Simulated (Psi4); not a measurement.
## Excited-state calculation, with input and output: BH2Br (part 1 of 4)

The run: excited-state calculation of BH2Br. Method and program: EOM-CCSD/aug-pcseg-0, RHF (Psi4 1.11).

The atoms were displaced at random from an optimised geometry.

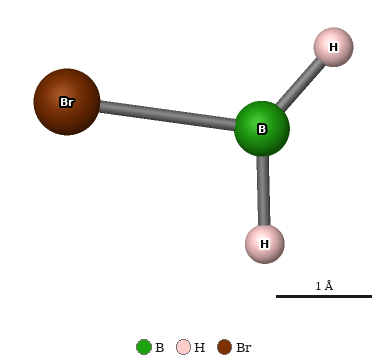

The structure (ball-and-stick view, seen on its broad side). Bond lengths as drawn: B–Br 2.08 Å and B–H 1.14 to 1.22 Å.

Input (run.py)
```python
import psi4

psi4.set_memory('1600 MB')
psi4.set_num_threads(1)
psi4.core.set_output_file('output.dat', False)

m = psi4.geometry("""
0 1
B      0.049666     0.372069    -0.064120
H      1.202980     0.005965     0.045965
H     -0.499379     1.360738    -0.236216
Br    -0.899792    -1.472560     0.004312
symmetry c1
no_reorient
no_com
""")

psi4.set_options(dict(scf_type='pk', roots_per_irrep=[4]))

result = psi4.properties('eom-ccsd/aug-pcseg-0', properties=['oscillator_strength'], molecule=m)
print('E =', round(result, 9))
```

Hardware: 1 thread of Intel Xeon (Granite Rapids), 64 GiB of memory available, shared host.

Run as:
```bash
python run.py
```

What the program printed
```
=> Loading Basis Set <=

    Name: AUG-PCSEG-0
    Role: ORBITAL
    Keyword: BASIS

         ---------------------------------------------------------
                                   SCF
                              RHF Reference
                        1 Threads,   1525 MiB Core
         ---------------------------------------------------------

  ==> Geometry <==

    Molecular point group: c1
    Full point group: C1

    Geometry (in Angstrom), charge = 0, multiplicity = 1:

       Center              X                  Y                   Z               Mass
    ------------   -----------------  -----------------  -----------------  -----------------
         B            0.049666000000     0.372069000000    -0.064120000000    11.009305360000
         H            1.202980000000     0.005965000000     0.045965000000     1.007825032230
         H           -0.499379000000     1.360738000000    -0.236216000000     1.007825032230
         BR          -0.899792000000    -1.472560000000     0.004312000000    78.918337600000

  Running in c1 symmetry.

  Rotational constants: A =      6.23146  B =      0.07095  C =      0.07017 [cm^-1]
  Rotational constants: A = 186814.45495  B =   2127.17343  C =   2103.78447 [MHz]
  Nuclear repulsion =   62.998911745956924

  Charge       = 0
  Multiplicity = 1
  Electrons    = 42
  Nalpha       = 21
  Nbeta        = 21

  ==> Algorithm <==

  SCF Algorithm Type is PK.
  DIIS enabled.
  MOM disabled.
  Fractional occupation disabled.
  Guess Type is SAD.
  Energy threshold   = 1.00e-10
  Density threshold  = 1.00e-10
  Integral threshold = 1.00e-12

  ==> Primary Basis <==

  Basis Set: AUG-PCSEG-0
    Blend: AUG-PCSEG-0
    Number of shells: 25
    Number of basis functions: 45
    Number of Cartesian functions: 46
    Spherical Harmonics?: true
    Max angular momentum: 2

  ==> Integral Setup <==

  Using in-core PK algorithm.
   Calculation information:
      Number of atoms:                   4
      Number of AO shells:              25
      Number of primitives:             44
      Number of atomic orbitals:        46
      Number of basis functions:        45

      Integral cutoff                 1.00e-12
      Number of threads:                 1

  Performing in-core PK
  Using 1072260 doubles for integral storage.
  We computed 51847 shell quartets total.
  Whereas there are 52975 unique shell quartets.

  ==> DiskJK: Disk-Based J/K Matrices <==

    J tasked:                  Yes
    K tasked:                  Yes
    wK tasked:                  No
    Memory [MiB]:             1144
    Schwarz Cutoff:          1E-12

  Minimum eigenvalue in the overlap matrix is 1.2050195925E-03.
  Reciprocal condition number of the overlap matrix is 1.9240273536E-04.
    Using symmetric orthogonalization.

  ==> Pre-Iterations <==

  SCF Guess: Superposition of Atomic Densities via on-the-fly atomic UHF (no occupation information).

   -------------------------
    Irrep   Nso     Nmo
   -------------------------
     A         45      45
   -------------------------
    Total      45      45
   -------------------------

  ==> Iterations <==

                        Total Energy        Delta E     RMS |[F,P]|

   @RHF iter SAD: -2592.84373043292408   -2.59284e+03   0.00000e+00
   @RHF iter   1: -2594.95216893542556   -2.10844e+00   9.92816e-03 ADIIS/DIIS
   @RHF iter   2: -2595.02442049781212   -7.22516e-02   3.08950e-03 ADIIS/DIIS
   @RHF iter   3: -2595.03658411363040   -1.21636e-02   4.39004e-04 ADIIS/DIIS
   @RHF iter   4: -2595.03694553095829   -3.61417e-04   9.18376e-05 DIIS
   @RHF iter   5: -2595.03699378297824   -4.82520e-05   2.59262e-05 DIIS
   @RHF iter   6: -2595.03699831909080   -4.53611e-06   7.24468e-06 DIIS
   @RHF iter   7: -2595.03699863663087   -3.17540e-07   1.25489e-06 DIIS
   @RHF iter   8: -2595.03699864360806   -6.97719e-09   1.67518e-07 DIIS
   @RHF iter   9: -2595.03699864371310   -1.05047e-10   2.59131e-08 DIIS
   @RHF iter  10: -2595.03699864371629   -3.18323e-12   5.42975e-09 DIIS
   @RHF iter  11: -2595.03699864371674   -4.54747e-13   1.23408e-09 DIIS
   @RHF iter  12: -2595.03699864371492    1.81899e-12   3.22008e-10 DIIS
   @RHF iter  13: -2595.03699864371492    0.00000e+00   7.52184e-11 DIIS
  Energy and wave function converged.

  ==> Post-Iterations <==

    Orbital Energies [Eh]
    ---------------------

    Doubly Occupied:

       1A   -489.724315     2A    -64.474841     3A    -58.519252
       4A    -58.518152     5A    -58.517846     6A     -9.685983
       7A     -7.713589     8A     -7.454235     9A     -7.448129
      10A     -7.446495    11A     -3.185523    12A     -3.183639
      13A     -3.181509    14A     -3.174786    15A     -3.174655
      16A     -1.001632    17A     -0.718766    18A     -0.592192
      19A     -0.471562    20A     -0.427974    21A     -0.409075

    Virtual:

      22A      0.018864    23A      0.054288    24A      0.065119
      25A      0.074386    26A      0.098621    27A      0.105899
      28A      0.114137    29A      0.148980    30A      0.199562
      31A      0.206273    32A      0.234711    33A      0.261336
      34A      0.280296    35A      0.360588    36A      0.531521
      37A      0.666214    38A      0.716323    39A      0.736741
      40A      1.065023    41A      1.087454    42A      1.182108
      43A      1.331662    44A      1.389028    45A      1.404071

    Final Occupation by Irrep:
              A
    DOCC [    21 ]
    NA   [    21 ]
    NB   [    21 ]

  @RHF Final Energy: -2595.03699864371492

   => Energetics <=

    Nuclear Repulsion Energy =             62.9989117459569243
    One-Electron Energy =               -3738.0235190527573650
    Two-Electron Energy =                1079.9876086630856662
    Total Energy =                      -2595.0369986437149237

Computation Completed

Properties will be evaluated at   0.000000,   0.000000,   0.000000 [a0]

Properties computed using the SCF density matrix

 Multipole Moments:

 ------------------------------------------------------------------------------------
     Multipole            Electronic (a.u.)      Nuclear  (a.u.)        Total (a.u.)
 ------------------------------------------------------------------------------------

 L = 1.  Multiply by 2.5417464519 to convert [e a0] to [Debye]
 Dipole X            :         58.2050503          -57.7137269            0.4913234
 Dipole Y            :         92.3359667          -91.2974917            1.0384750
 Dipole Z            :          0.6495804           -0.6801710           -0.0305906
 Magnitude           :                                                    1.1492453

 ------------------------------------------------------------------------------------

	total time  =          1 seconds =       0.02 minutes
 MINTS: Wrapper to libmints.

   Calculation information:
      Number of threads:                 1
      Number of atoms:                   4
      Number of AO shells:              25
      Number of SO shells:              25
      Number of primitives:             44
      Number of atomic orbitals:        46
      Number of basis functions:        45

      Number of irreps:                  1
      Integral cutoff                 1.00e-12
      Number of functions per irrep: [  45 ]

 OEINTS: Overlap, kinetic, potential, dipole, and quadrupole integrals
         stored in file 35.

      Computing two-electron integrals...done
      Computed 469926 non-zero two-electron integrals.
        Stored in file 33.

	Wfn Parameters:
	--------------------
	Wavefunction         = EOM_CCSD
	Number of irreps     = 1
	Number of MOs        = 45
	Number of active MOs = 45
	AO-Basis             = NONE
	Semicanonical        = false
	Reference            = RHF
	Print Level          = 1

	IRREP	# MOs	# FZDC	# DOCC	# SOCC	# VIRT	# FZVR
	-----	-----	------	------	------	------	------
	 A	   45	    0	    21	    0	    24	    0
	Transforming integrals...
	IWL integrals will be deleted.
	(OO|OO)...
	Presorting SO-basis two-electron integrals.
	Sorting File: SO Ints (nn|nn) nbuckets = 1
	Constructing frozen core operators
	Starting first half-transformation.
	Sorting half-transformed integrals.
	First half integral transformation complete.
	Starting second half-transformation.
	Two-electron integral transformation complete.
	(OO|OV)...
	Starting second half-transformation.
	Two-electron integral transformation complete.
	(OO|VV)...
	Starting second half-transformation.
	Two-electron integral transformation complete.
	(OV|OO)...
	Starting first half-transformation.
	Sorting half-transformed integrals.
	First half integral transformation complete.
	Starting second half-transformation.
	Two-electron integral transformation complete.
	(OV|OV)...
	Starting second half-transformation.
	Two-electron integral transformation complete.
	(OV|VV)...
	Starting second half-transformation.
	Two-electron integral transformation complete.
	(VV|OO)...
	Starting first half-transformation.
	Sorting half-transformed integrals.
	First half integral transformation complete.
	Starting second half-transformation.
	Two-electron integral transformation complete.
	(VV|OV)...
	Starting second half-transformation.
	Two-electron integral transformation complete.
	(VV|VV)...
	Starting second half-transformation.
	Two-electron integral transformation complete.
	Frozen core energy     =      0.00000000000000

	Size of irrep 0 of <ab|cd> integrals:      0.332 (MW) /      2.654 (MB)
	Total:                                     0.332 (MW) /      2.654 (MB)

	Size of irrep 0 of <ia|bc> integrals:      0.290 (MW) /      2.322 (MB)
	Total:                                     0.290 (MW) /      2.322 (MB)

	Size of irrep 0 of tijab amplitudes:       0.254 (MW) /      2.032 (MB)
	Total:                                     0.254 (MW) /      2.032 (MB)

	Nuclear Rep. energy          =     62.99891174595692
	SCF energy                   =  -2595.03699864371492
	One-electron energy          =  -3738.02351904435091
	Two-electron energy          =   1079.98760865467762
	Reference energy             =  -2595.03699864371674

	total time  =          0 seconds =       0.00 minutes
            **************************
            *                        *
            *        CCENERGY        *
            *                        *
            **************************

    Nuclear Rep. energy (wfn)     =   62.998911745956924
    SCF energy          (wfn)     = -2595.036998643714924
    Reference energy    (file100) = -2595.036998643716743

    Input parameters:
    -----------------
    Wave function   =     EOM_CCSD
    Reference wfn   =     RHF
    Brueckner       =     No
    Memory (Mbytes) =     1600.0
    Maxiter         =     50
    R_Convergence   =     1.0e-07
    E_Convergence   =     1.0e-08
    Restart         =     Yes
    DIIS            =     Yes
    AO Basis        =     NONE
    ABCD            =     NEW
    Cache Level     =     2
    Cache Type      =     LOW
    Print Level     =     1
    Num. of threads =     1
    # Amps to Print =     10
    Print MP2 Amps? =     No
    Analyze T2 Amps =     No
    Print Pair Ener =     No
    Local CC        =     No
    SCS-MP2         =     False
    SCSN-MP2        =     False
    SCS-CCSD        =     False

MP2 correlation energy -0.1016814956534250
                Solving CC Amplitude Equations
                ------------------------------
  Iter             Energy              RMS        T1Diag      D1Diag    New D1Diag    D2Diag
  ----     ---------------------    ---------   ----------  ----------  ----------   --------
     0        -0.101681495653425    0.000e+00    0.000000    0.000000    0.000000    0.098813
     1        -0.113416740922563    5.675e-02    0.006534    0.034789    0.034789    0.112904
     2        -0.119255287890898    2.009e-02    0.007962    0.043853    0.043853    0.122050
     3        -0.120668855850717    1.028e-02    0.009661    0.054892    0.054892    0.125122
     4        -0.120638048576173    3.727e-03    0.010450    0.060951    0.060951    0.125473
     5        -0.120631909265640    1.242e-03    0.010686    0.062909    0.062909    0.125298
     6        -0.120638691427377    4.003e-04    0.010764    0.063551    0.063551    0.125179
     7        -0.120636753854641    8.732e-05    0.010770    0.063605    0.063605    0.125154
     8        -0.120637122239441    2.345e-05    0.010772    0.063623    0.063623    0.125151
     9        -0.120637144085396    6.579e-06    0.010772    0.063626    0.063626    0.125150
    10        -0.120637130507012    2.453e-06    0.010772    0.063626    0.063626    0.125150
    11        -0.120637148776185    9.021e-07    0.010772    0.063627    0.063627    0.125150
    12        -0.120637156109875    4.159e-07    0.010772    0.063626    0.063626    0.125150
    13        -0.120637167345490    1.962e-07    0.010772    0.063627    0.063627    0.125150
    14        -0.120637167260323    8.466e-08    0.010772    0.063627    0.063627    0.125150
    15        -0.120637166902033    3.460e-08    0.010772    0.063627    0.063627    0.125150

    Iterations converged.

    Largest TIA Amplitudes:
             19   0         0.0555551443
             19   5         0.0264817808
             18   9        -0.0136375506
             19   8         0.0121016270
             19  17        -0.0097840363
             18  16        -0.0087898609
             18  11        -0.0078393997
             18   7        -0.0076531690
             18   1        -0.0062266475
             20  13        -0.0059539976

    Largest TIjAb Amplitudes:
     18  18   9   9        -0.0358100021
     16  16   0   0        -0.0303901185
     19  19   0   0        -0.0288010828
     17  17  12  12        -0.0271515252
     18  18   7   7        -0.0248447247
     18  18   7   9        -0.0246615951
     18  18   9   7        -0.0246615951
     18  19   9   0         0.0238774548
     19  18   0   9         0.0238774548
     17  17  20  20        -0.0236070968

    SCF energy       (wfn)                    = -2595.036998643714924
    Reference energy (file100)                = -2595.036998643716743

    Opposite-spin MP2 correlation energy      =   -0.081932564647796
    Same-spin MP2 correlation energy          =   -0.019748931005629
    Singles MP2 correlation energy            =   -0.000000000000000
    MP2 correlation energy                    =   -0.101681495653425
      * MP2 total energy                      = -2595.138680139370081

    Opposite-spin CCSD correlation energy     =   -0.100818081036221
    Same-spin CCSD correlation energy         =   -0.019819085865812
    Singles CCSD correlation energy           =    0.000000000000000
    CCSD correlation energy                   =   -0.120637166902033
      * CCSD total energy                     = -2595.157635810618558

			**************************
			*                        *
			*         CCHBAR         *
			*                        *
			**************************

	**********************************************************
	*  CCEOM: An Equation of Motion Coupled Cluster Program  *
	**********************************************************

	Nuclear Rep. energy (wfn)     =   62.998911745956924
	SCF energy          (wfn)     = -2595.036998643714924
	Reference energy    (file100) = -2595.036998643716743
	CCSD energy         (file100) =   -0.120637166902033

	Input parameters:
	-----------------
	Reference wfn   =     RHF
	Reference EOM wfn=     RHF
	Memory (Mbytes) =  1600.0
	ABCD            =     NEW
	Cache Level     =    2
	Cache Type      =     LRU
	Num. of threads =     1
	Local CC        =     No

	CCEOM parameters:
	-----------------
	States sought per irrep     = A 4,
	Max. number of iterations   =    80
	Vectors stored per root     =    12
	Print HbarSS iterations?    =     0
	Excitation range for HBarSS =     2
	Eigenvalue tolerance        = 1.0e-05
	Eigenvalue toleranceSS      = 1.0e-06
	Residual vector tolerance   = 1.0e-04
	Residual vector toleranceSS = 1.0e-06
	Complex tolerance           = 1.0e-12
	Root for properties         =     4
	Sym of state for properties =      A
	Guess vectors taken from    = SINGLES
	Restart EOM CC3             = NO
	Collapse with last vector   = YES

Fae   dot Fae   total   11.8004463313
Fmi   dot Fmi   total 254663.2160606072
Fme   dot Fme   total    0.0002564078
WMBIJ dot WMBIJ total    0.0000000000
Wmbij dot Wmbij total    0.0000000000
WMbIj dot WMbIj total   10.6058881038
WmBiJ dot WmBiJ total    0.0000000000
Symmetry of ground state: A
Symmetry of excited state: A
Symmetry of right eigenvector: A
Seeking states with multiplicity of 1
Obtaining initial guess from singles-singles block of Hbar...Done.
```

The Psi4 run behind this (4 atoms in its input) took 20 s of wall time on one thread of Intel Xeon 6975P-C (Granite Rapids). The machine was shared with other jobs, which can slow a run.
